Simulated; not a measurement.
# Surface bands of Au(100), 13 layers

Which states of Au(100), 13 layers live at the surface?

Method: plane-wave DFT, LDA, built-in PAW, in the first sound run; inputs show where later runs differ.

**1. Set-up**

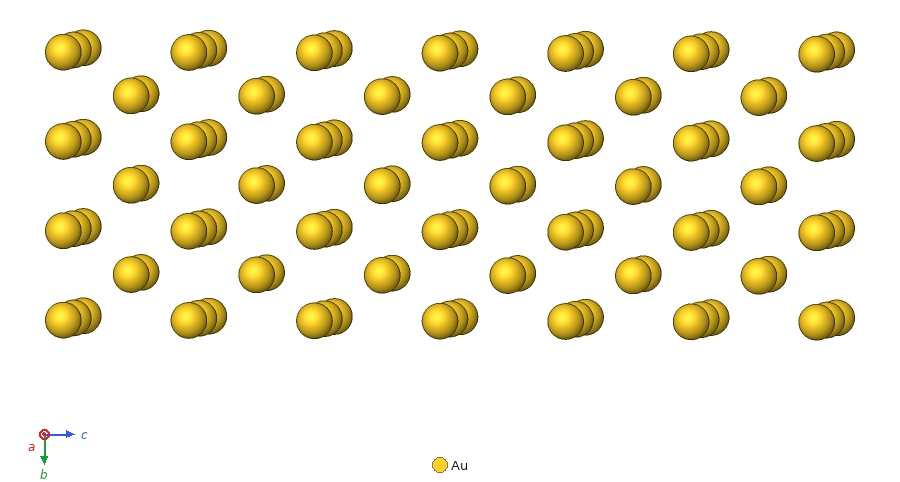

The cell as given, from the side, with the c axis across the page (gold yellow). 2×3×1 cells are drawn. Some periodic images of atoms are drawn too.

The cell holds 13 atoms: 13 Au. Its edges and angles: a = 2.885 Å, b = 2.885 Å, c = 42.480 Å, α = 90.0°, β = 90.0°, γ = 90.0°. Vacuum lies along c.

**2. Relaxation**

The structure is relaxed first, because levels and dipoles at a surface follow the positions of the outer atoms.

Contents of input.yaml:

```yaml
crystal:
  lattice:
    - [2.8849956672, 0.0, 0.0]
    - [0.0, 2.8849956672, 0.0]
    - [0.0, 0.0, 42.48]
  atoms:
    - { symbol: Au, position: [0.0, 0.0, 0.2118644068] }
    - { symbol: Au, position: [0.5, 0.5, 0.2598870056] }
    - { symbol: Au, position: [0.0, 0.0, 0.3079096045] }
    - { symbol: Au, position: [0.5, 0.5, 0.3559322034] }
    - { symbol: Au, position: [0.0, 0.0, 0.4039548023] }
    - { symbol: Au, position: [0.5, 0.5, 0.4519774011] }
    - { symbol: Au, position: [0.0, 0.0, 0.5] }
    - { symbol: Au, position: [0.5, 0.5, 0.5480225989] }
    - { symbol: Au, position: [0.0, 0.0, 0.5960451977] }
    - { symbol: Au, position: [0.5, 0.5, 0.6440677966] }
    - { symbol: Au, position: [0.0, 0.0, 0.6920903955] }
    - { symbol: Au, position: [0.5, 0.5, 0.7401129944] }
    - { symbol: Au, position: [0.0, 0.0, 0.7881355932] }
kpoints:
  mp_grid: { grid: [14, 14, 1] }
hamiltonian:
  xc: lda
scf:
  occupations: { method: fermi_dirac, width: 0.1 }
  convergence: { dr2_threshold: 1.0e-08 }
efield:
  axis: 3
  dipole_correction: true
  ramp_position: 0.97
  ramp_width: 0.06
relax:
  f_tol: 0.01
  max_steps: 60
  constraints: [{ sites: [3, 4, 5, 6, 7, 8, 9] }]
output:
  write_potential: true
  write_density: true
  volumetric_format: npy
```

Started as:

```console
> dft run input.yaml --threads 4 --pin off --max-ram 12288MiB --backend cpu --events-out ev --progress --plain --runs-dir out
```

Numbers of over 12 decimals in the logs are rounded to 6 here.

The log of the run:

```text
Engine: dft, x86_64-unknown-linux-gnu
Pseudopotentials: kind: paw
Pseudopotential: Au, paw, valence charge 19, recommended cutoff 420 eV (normal), Au.paw
Functional definition: SPW92
  exchange = slater_x
  correlation = pw_c
Crystal: 13 atoms, lattice volume = 353.570 Å³
Basis set: ecut = 420 eV, 6865 PW (Γ)
Bands: 149, of which v1, the nominal top of the filled ones, is band 124 counted from 1 (123 counted from 0)
Symmetry: 8 space group operations
k-points: 36 of 196
Non-local potential: Au, projectors of the file, l = 0: 3, l = 1: 2, l = 2: 2, l = 3: 1
PAW form: soft (Blöchl's): semilocal exchange-correlation on the pseudo side does not see the compensation charge
PAW frozen core: Au, regenerated for the run's functional, and the local potential with it (the file was generated under x = pbe(κ = 0.804, μ = 0.219515), c = pbe(β = 0.066725))
PAW one-centre angular grid: Au, 590 points (default); XC on 64 Gauss nodes
Initial density: superposition of atomic densities (neutral atoms: chi_scale 0, normalization atom), corrected by the library's trained network
Initial wavefunctions: pseudopotential atomic-orbital guess
Functional: x = slater, c = lda
SCF iter   1: F=—  HF=-167243.033370 eV  |F-HF|=—  |Δ(HF+E_count)|=         —  Δρ=7.89e-3  dr2=4.61e0  ethr=1.77e-3  p=0.000 e·Å  D=4.51e-13 V/Å  ΔV_dip=-0.00 eV  dr2_dipole=4.23e-8  V_vac-E_F(+/−)=4.85/4.85 eV  ⟨swp⟩=6.8  Hψ=21142  notcnv=0  defer=262
efield: sawtooth ramp at fractional position 0.9700 (set: `efield.ramp_position`, or a place that a band, a saddle search or an elastic batch's reference lends), width 0.0600; the density the first Hamiltonian is built on has a dipole p = 0.000 e·Å; the dipole correction subtracts the counter field D = 4.51e-13 V/Å, which shifts the + side's vacuum level by -0.00 eV against the − side's; the planar-averaged density in the ramp window peaks in size at 8.7e-6 e/Å³
preconditioner: auto → LDOS  [metal: Δε(μ)=0.007 eV  Ē_g=9.818 eV  σ=0.100 eV  W_gap=0.02  n_scr=110 (ndim 8)  ℏωp=23.6 eV  f_vac=0.355  D(μ)=4.02/eV (n_scr^D=18)  β→1.0]
SCF iter   2: F=—  HF=-167242.943400 eV  |F-HF|=—  |Δ(HF+E_count)|=   9.00e-2  Δρ=4.35e-3  dr2=7.53e-2  ethr=1.77e-3  p=0.000 e·Å  D=3.33e-6 V/Å  ΔV_dip=-0.00 eV  dr2_dipole=7.14e-8  V_vac-E_F(+/−)=5.56/5.56 eV  ⟨swp⟩=1.9  Hψ=6390  notcnv=0  defer=391
SCF iter   3: F=—  HF=-167242.932436 eV  |F-HF|=—  |Δ(HF+E_count)|=   1.10e-2  Δρ=2.44e-3  dr2=2.79e-2  ethr=3.05e-5  p=-0.000 e·Å  D=-1.78e-6 V/Å  ΔV_dip=0.00 eV  dr2_dipole=1.26e-13  V_vac-E_F(+/−)=5.40/5.40 eV  ⟨swp⟩=2.4  Hψ=9388  notcnv=0  defer=467
SCF iter   4: F=—  HF=-167242.925292 eV  |F-HF|=—  |Δ(HF+E_count)|=   7.14e-3  Δρ=2.35e-4  dr2=2.59e-4  ethr=1.13e-5  p=0.000 e·Å  D=3.82e-7 V/Å  ΔV_dip=-0.00 eV  dr2_dipole=6.77e-11  V_vac-E_F(+/−)=5.48/5.48 eV  ⟨swp⟩=2.6  Hψ=7965  notcnv=0  defer=467
SCF iter   5: F=—  HF=-167242.925167 eV  |F-HF|=—  |Δ(HF+E_count)|=   1.25e-4  Δρ=7.66e-5  dr2=3.40e-5  ethr=1.05e-7  p=-0.000 e·Å  D=-9.74e-8 V/Å  ΔV_dip=0.00 eV  dr2_dipole=6.73e-12  V_vac-E_F(+/−)=5.48/5.48 eV  ⟨swp⟩=3.0  Hψ=11257  notcnv=0  defer=467
SCF iter   6: F=—  HF=-167242.925147 eV  |F-HF|=—  |Δ(HF+E_count)|=   2.01e-5  Δρ=2.91e-5  dr2=5.02e-6  ethr=1.38e-8  p=-0.000 e·Å  D=-3.51e-8 V/Å  ΔV_dip=0.00 eV  dr2_dipole=3.00e-12  V_vac-E_F(+/−)=5.49/5.49 eV  ⟨swp⟩=2.2  Hψ=8272  notcnv=0  defer=467
SCF iter   7: F=—  HF=-167242.925077 eV  |F-HF|=—  |Δ(HF+E_count)|=   6.97e-5  Δρ=1.12e-5  dr2=7.42e-7  ethr=2.03e-9  p=-0.000 e·Å  D=-1.29e-8 V/Å  ΔV_dip=0.00 eV  dr2_dipole=5.35e-14  V_vac-E_F(+/−)=5.49/5.49 eV  ⟨swp⟩=2.3  Hψ=7644  notcnv=0  defer=414
SCF iter   8: F=—  HF=-167242.925077 eV  |F-HF|=—  |Δ(HF+E_count)|=   1.31e-7  Δρ=1.97e-6  dr2=1.73e-8  ethr=3.00e-10  p=-0.000 e·Å  D=-8.54e-9 V/Å  ΔV_dip=0.00 eV  dr2_dipole=4.75e-14  V_vac-E_F(+/−)=5.49/5.49 eV  ⟨swp⟩=2.1  Hψ=7709  notcnv=0  defer=393
SCF iter   9: F=-167242.925077 eV  HF=-167242.925077 eV  |F-HF|=2.33e-10  |Δ(HF+E_count)|=   1.54e-9  Δρ=5.17e-7  dr2=8.90e-10  ethr=4.05e-12  p=-0.000 e·Å  D=-6.86e-9 V/Å  ΔV_dip=0.00 eV  dr2_dipole=4.91e-13  V_vac-E_F(+/−)=5.49/5.49 eV  ⟨swp⟩=10.1  Hψ=36806  notcnv=0
SCF 1 converged in 9 iterations: F = -167242.925077 eV  dr2 = 8.90e-10
  greatest PAW one-centre occupation: 1.003 electrons in one spin orbital (limit 2), on the Au atom at site 10 (counted from 0), in its partial waves of l = 0
relax step   1: F+E_penalty+E_count = -167242.92507675 eV  Δ(F+E_penalty+E_count) = +0.000e0 eV  max|allowed force component| = 3.757e-1 eV/Å  Δτ_max = 0.0000 Å  (9 SCF iters, accepted)
Initial density: handed on by an earlier stage of this run
Initial wavefunctions: those handed on with the density
iter 1 solved again at ethr=1.29e-4 eV; its pass at ethr=3.10e-3 eV (dr2=3.19e-1 eV) is discarded
SCF iter   1: F=—  HF=-167243.019297 eV  |F-HF|=—  |Δ(HF+E_count)|=         —  Δρ=6.90e-3  dr2=2.49e-1  ethr=1.29e-4  p=-0.000 e·Å  D=-6.85e-9 V/Å  ΔV_dip=0.00 eV  dr2_dipole=2.54e-10  V_vac-E_F(+/−)=5.46/5.46 eV  ⟨swp⟩=2.0  Hψ=21119  notcnv=0  defer=413
efield: sawtooth ramp at fractional position 0.9700 (set: `efield.ramp_position`, or a place that a band, a saddle search or an elastic batch's reference lends), width 0.0600; the density the first Hamiltonian is built on has a dipole p = -0.000 e·Å; the dipole correction subtracts the counter field D = -6.85e-9 V/Å, which shifts the + side's vacuum level by +0.00 eV against the − side's; the planar-averaged density in the ramp window peaks in size at 5.6e-6 e/Å³
preconditioner: auto → LDOS  [metal: Δε(μ)=0.024 eV  Ē_g=10.046 eV  σ=0.100 eV  W_gap=0.06  n_scr=110 (ndim 8)  ℏωp=23.6 eV  f_vac=0.363  D(μ)=3.45/eV (n_scr^D=16)  β→1.0]
SCF iter   2: F=—  HF=-167243.032862 eV  |F-HF|=—  |Δ(HF+E_count)|=   1.36e-2  Δρ=5.90e-3  dr2=3.02e-1  ethr=1.01e-4  p=-0.000 e·Å  D=-4.41e-7 V/Å  ΔV_dip=0.00 eV  dr2_dipole=4.86e-10  V_vac-E_F(+/−)=5.72/5.72 eV  ⟨swp⟩=3.0  Hψ=8652  notcnv=0  defer=413
SCF iter   3: F=—  HF=-167242.971037 eV  |F-HF|=—  |Δ(HF+E_count)|=   6.18e-2  Δρ=9.13e-4  dr2=5.32e-3  ethr=1.01e-4  p=-0.000 e·Å  D=-1.75e-7 V/Å  ΔV_dip=0.00 eV  dr2_dipole=8.11e-11  V_vac-E_F(+/−)=5.44/5.44 eV  ⟨swp⟩=2.1  Hψ=8432  notcnv=0  defer=416
SCF iter   4: F=—  HF=-167242.970035 eV  |F-HF|=—  |Δ(HF+E_count)|=   1.00e-3  Δρ=2.88e-4  dr2=5.74e-4  ethr=2.16e-6  p=-0.000 e·Å  D=-1.01e-7 V/Å  ΔV_dip=0.00 eV  dr2_dipole=3.38e-13  V_vac-E_F(+/−)=5.44/5.44 eV  ⟨swp⟩=3.0  Hψ=9710  notcnv=0  defer=441
[...]
SCF iter   6: F=—  HF=-167242.980920 eV  |F-HF|=—  |Δ(HF+E_count)|=   4.02e-8  Δρ=3.71e-6  dr2=5.34e-8  ethr=2.09e-10  p=-0.000 e·Å  D=-3.96e-9 V/Å  ΔV_dip=0.00 eV  dr2_dipole=1.26e-13  V_vac-E_F(+/−)=5.45/5.45 eV  ⟨swp⟩=3.5  Hψ=11023  notcnv=0  defer=488
SCF iter   7: F=-167242.980920 eV  HF=-167242.980920 eV  |F-HF|=1.80e-9  |Δ(HF+E_count)|=   4.66e-9  Δρ=1.08e-6  dr2=2.61e-9  ethr=4.05e-12  p=-0.000 e·Å  D=-6.05e-9 V/Å  ΔV_dip=0.00 eV  dr2_dipole=5.45e-13  V_vac-E_F(+/−)=5.45/5.45 eV  ⟨swp⟩=10.4  Hψ=37012  notcnv=0
SCF 3 converged in 7 iterations: F = -167242.980920 eV  dr2 = 2.61e-9
relax step   3: F+E_penalty+E_count = -167242.98092017 eV  Δ(F+E_penalty+E_count) = -1.109e-2 eV  max|allowed force component| = 1.092e-2 eV/Å  Δτ_max = 0.0288 Å  (7 SCF iters, accepted)
SCF iter   1: F=—  HF=-167242.981100 eV  |F-HF|=—  |Δ(HF+E_count)|=         —  Δρ=1.96e-4  dr2=1.82e-4  ethr=1.48e-6  p=-0.000 e·Å  D=-6.05e-9 V/Å  ΔV_dip=0.00 eV  dr2_dipole=7.54e-15  V_vac-E_F(+/−)=5.45/5.45 eV  ⟨swp⟩=3.4  Hψ=9708  notcnv=0  defer=488
efield: sawtooth ramp at fractional position 0.9700 (set: `efield.ramp_position`, or a place that a band, a saddle search or an elastic batch's reference lends), width 0.0600; the density the first Hamiltonian is built on has a dipole p = -0.000 e·Å; the dipole correction subtracts the counter field D = -6.05e-9 V/Å, which shifts the + side's vacuum level by +0.00 eV against the − side's; the planar-averaged density in the ramp window peaks in size at 2.2e-6 e/Å³
preconditioner: auto → LDOS  [metal: Δε(μ)=0.017 eV  Ē_g=10.058 eV  σ=0.100 eV  W_gap=0.04  n_scr=110 (ndim 8)  ℏωp=23.6 eV  f_vac=0.363  D(μ)=3.44/eV (n_scr^D=16)  β→1.0]
SCF iter   2: F=—  HF=-167242.981067 eV  |F-HF|=—  |Δ(HF+E_count)|=   3.31e-5  Δρ=1.16e-4  dr2=1.73e-4  ethr=7.35e-8  p=0.000 e·Å  D=3.58e-8 V/Å  ΔV_dip=-0.00 eV  dr2_dipole=1.18e-13  V_vac-E_F(+/−)=5.45/5.45 eV  ⟨swp⟩=3.0  Hψ=10760  notcnv=0  defer=488
SCF iter   3: F=—  HF=-167242.981051 eV  |F-HF|=—  |Δ(HF+E_count)|=   1.60e-5  Δρ=2.60e-5  dr2=3.12e-6  ethr=6.99e-8  p=-0.000 e·Å  D=-8.93e-9 V/Å  ΔV_dip=0.00 eV  dr2_dipole=4.62e-12  V_vac-E_F(+/−)=5.45/5.45 eV  ⟨swp⟩=2.0  Hψ=7377  notcnv=0  defer=488
SCF iter   4: F=—  HF=-167242.980984 eV  |F-HF|=—  |Δ(HF+E_count)|=   6.74e-5  Δρ=7.59e-6  dr2=3.56e-7  ethr=1.27e-9  p=0.000 e·Å  D=6.67e-9 V/Å  ΔV_dip=-0.00 eV  dr2_dipole=8.57e-13  V_vac-E_F(+/−)=5.45/5.45 eV  ⟨swp⟩=3.0  Hψ=9956  notcnv=0  defer=488
SCF iter   5: F=—  HF=-167242.980983 eV  |F-HF|=—  |Δ(HF+E_count)|=   5.29e-8  Δρ=2.40e-6  dr2=3.04e-8  ethr=1.44e-10  p=-0.000 e·Å  D=-1.18e-9 V/Å  ΔV_dip=0.00 eV  dr2_dipole=2.40e-13  V_vac-E_F(+/−)=5.45/5.45 eV  ⟨swp⟩=2.0  Hψ=6997  notcnv=0  defer=488
SCF iter   6: F=-167242.980983 eV  HF=-167242.980983 eV  |F-HF|=2.91e-10  |Δ(HF+E_count)|=   4.74e-9  Δρ=4.50e-7  dr2=1.01e-9  ethr=4.05e-12  p=-0.000 e·Å  D=-3.47e-9 V/Å  ΔV_dip=0.00 eV  dr2_dipole=3.95e-14  V_vac-E_F(+/−)=5.45/5.45 eV  ⟨swp⟩=10.1  Hψ=36443  notcnv=0
SCF 4 converged in 6 iterations: F = -167242.980983 eV  dr2 = 1.01e-9
  greatest PAW one-centre occupation: 1.003 electrons in one spin orbital (limit 2), on the Au atom at site 4 (counted from 0), in its partial waves of l = 0
relax step   4: F+E_penalty+E_count = -167242.98098347 eV  Δ(F+E_penalty+E_count) = -6.331e-5 eV  max|allowed force component| = 5.212e-4 eV/Å  Δτ_max = 0.0039 Å  (6 SCF iters, accepted)
NSCF: frozen V_eff on 36 k-points
the band table was solved once a step of the walk had ended and its energy, with any forces and stress, was formed, with the checks that follow a solve (25289 applications of the Hamiltonian). They found nothing against the state; the energy, forces and stress were not computed again (output.eigenvalues in the input reference)
WARN: The output density's exchange-correlation potential varies sharply where the density is thin. Do not read a vacuum level from v_tot or v_xc, or from such a field of the output density. On a cell that repeats whose density bears no net charge and no dipole along the vacuum's axis use v_es (v_loc + v_h of the components); under efield.dipole_correction with no amplitude use v_es + v_field, which holds any externa [...]
SCF converged after 6 iterations
Free energy (F): -167242.980983 eV
Harris-Foulkes:  -167242.980983 eV  (|F-HF|=2.91e-10)
Internal energy: -167242.862916 eV  (E = F + TS)
E sigma→0 (E₀):  -167242.921950 eV
Entropy (-TS):   -0.118068 eV (-9.082 meV/atom)
Fermi energy:    10.643114 eV
Dipole field:    D = -0.000000 V/Å  (p = -0.000000 e·Å, saw-weighted, corrected)
Work function:   Φ+ = 5.4538 eV   Φ− = 5.4538 eV
Levels:          The Fermi level and band energies are counted from a zero that moves with the ramp; work functions are not
--- Per-component energies (eV) ---
  E_band       = -5150.514107
  E_kinetic    = 7866.438359
  E_local      = -709985.164115  (includes V_loc(G=0)·N_el)
  E_nonlocal   = 1058.437853
  E_hartree    = 352128.273186
  E_xc         = -2946.198844
  E_vxc        = -3573.796278  (∫ρ·V_xc dr)
  E_paw        = -122505.301823  (= ΣΔE_a)
  E_vpaw       = -4773.015823  (= ΣTr[D̂ρ^β])
  E_aug_tail   = 0.017555  (compensation charges beyond the density's cutoff)
  E_efield     = 0.000000  (sawtooth field / dipole correction)
  E_vefield    = -0.000000  (∫n·V_field dr)
  E_ewald      = 307133.839583
  E_core_change = 6.795330  (= ΣΔE_core)
  E_smearing   = -0.118068  (= −TS)
  E_closure    = 0.000000  (closes the sum)
  Σ components = -167242.980983   (vs F -167242.980983, Δ=0.00e0)
--- Forces (eV/Å), atoms counted from 1 ---
  atom   1  Au     0.00000000     0.00000000    -0.00024936
  atom   2  Au    -0.00000000     0.00000000    -0.00052122
  atom   3  Au    -0.00000000     0.00000000    -0.00017123
  atom   4  Au     0.00000000     0.00000000     0.23257396
  atom   5  Au     0.00000000     0.00000000     0.00755918
  atom   6  Au     0.00000000     0.00000000     0.00464381
  atom   7  Au     0.00000000     0.00000000    -0.00000004
  atom   8  Au    -0.00000000     0.00000000    -0.00464379
  atom   9  Au    -0.00000000     0.00000000    -0.00755918
  atom  10  Au    -0.00000000     0.00000000    -0.23257399
  atom  11  Au     0.00000000     0.00000000     0.00017123
  atom  12  Au     0.00000000     0.00000000     0.00052119
  atom  13  Au    -0.00000000     0.00000000     0.00024946
  max |Σ_I F_I| component: 2.04e-8 eV/Å
--- Band table (eV; the first three rows and the last of 36) ---
  k-point 0: bands = [... 120 lower, 8.7238, 8.8000, 8.8005, 8.9372, 8.9372, 9.0212, 9.0212, 9.4831, ... 21 higher]
  k-point 1: bands = [... 120 lower, 8.7043, 8.7281, 8.7386, 8.8259, 8.9685, 9.0074, 9.1698, 10.0122, ... 21 higher]
  k-point 2: bands = [... 120 lower, 8.6872, 8.7964, 8.8665, 8.9608, 8.9649, 9.1167, 9.9109, 10.8359, ... 21 higher]
  k-point 35: bands = [... 120 lower, 12.3204, 13.1324, 13.1324, 14.0519, 14.0519, 14.9770, 14.9770, 15.3026, ... 21 higher]
--- Relaxed structure (4 steps of the walk, 4 accepted, 0 SCFs on fresh bases) ---
  F+E_penalty+E_count = -167242.98098347 eV   max|allowed force component| = 5.212e-4 eV/Å
  atoms:
    - { symbol: Au, position: [0, 0.0, 0.216061] }
    - { symbol: Au, position: [0.500000, 0.500000, 0.262158] }
    - { symbol: Au, position: [0, 0.0, 0.309092] }
    - { symbol: Au, position: [0.500000, 0.500000, 0.355932] }
    - { symbol: Au, position: [0.0, 0.0, 0.4039548023] }
    - { symbol: Au, position: [0.500000, 0.500000, 0.451977] }
    - { symbol: Au, position: [0.0, 0.0, 0.5] }
    - { symbol: Au, position: [0.500000, 0.500000, 0.5480225989] }
    - { symbol: Au, position: [0.0, 0.0, 0.5960451977] }
    - { symbol: Au, position: [0.500000, 0.500000, 0.644068] }
    - { symbol: Au, position: [0, 0.0, 0.690908] }
    - { symbol: Au, position: [0.500000, 0.500000, 0.737842] }
    - { symbol: Au, position: [0, 0.0, 0.783939] }
```

Elapsed: 2.2 min, on 4 threads of Intel Xeon Platinum 8375C at 2.90GHz (Ice Lake), shared host; peak memory 2.1 GiB.

Step by step:

```csv
step,energy less that of the first step (eV),largest force component (eV/Å)
1,0.0000,0.3757
2,-0.0448,0.2378
3,-0.0558,0.0109
4,-0.0559,0.0005
```

Forces are held to the 8 operations that the run works with; a distortion that breaks them can't arise in this run.

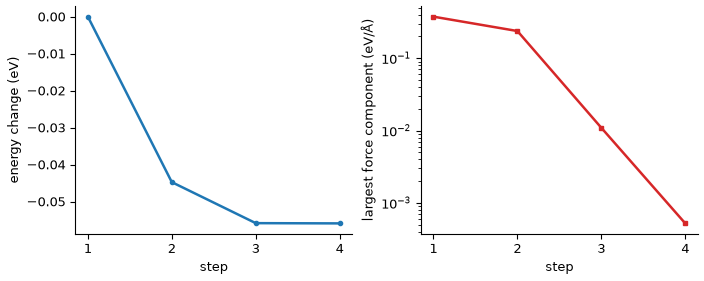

Energy and largest force along the relaxation.

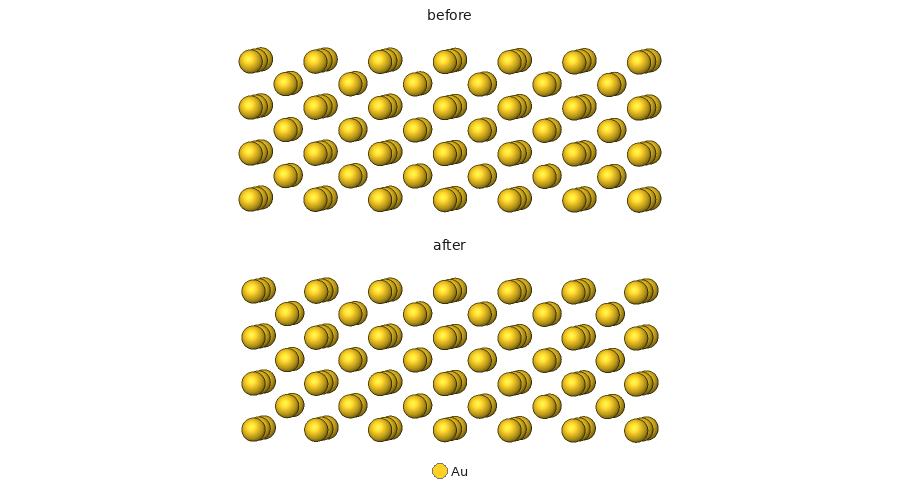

Before and after, at one scale.

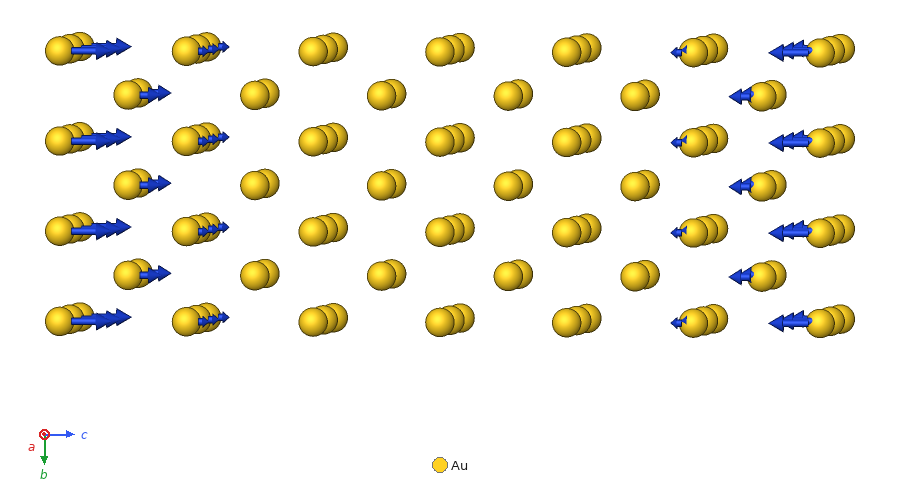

Displacements in the relaxation, exaggerated; the longest in the cell stands for 0.18 Å. 2×3×1 cells are drawn. Some periodic images of atoms are drawn too.

The atoms that moved most (Å):

```csv
atom,dx,dy,dz,length
Au13,0.000,0.000,-0.178,0.178
Au1,0.000,0.000,0.178,0.178
Au12,0.000,0.000,-0.096,0.096
Au2,0.000,0.000,0.096,0.096
Au11,0.000,0.000,-0.050,0.050
Au3,0.000,0.000,0.050,0.050
```

Numbers from this step:

* energy at zero smearing: -167242.9219 eV
* work function, upper face: 5.454 eV

The relaxation took 4 steps and lowered the energy by 0.056 eV; the largest force on the free atoms ends at 5.2e-4 eV/Å.

The work function of the upper face is 5.45 eV.

[end of part 1 of 3]

[Logs are printed without paths, hosts, clocks, repeated set-up lines and the standing remarks that a program may print on its own settings, such as how far it seeks lower states.]

[Hosts, paths, dates, database ids (printed as entryN), source tags and the programs' standing remarks are cut or masked in the printed files.]

[Maps of the electrostatic potential energy from the program leave out the sawtooth potential of an applied field or a dipole correction, so their vacuum need not be flat; planar profiles and work functions include it.]
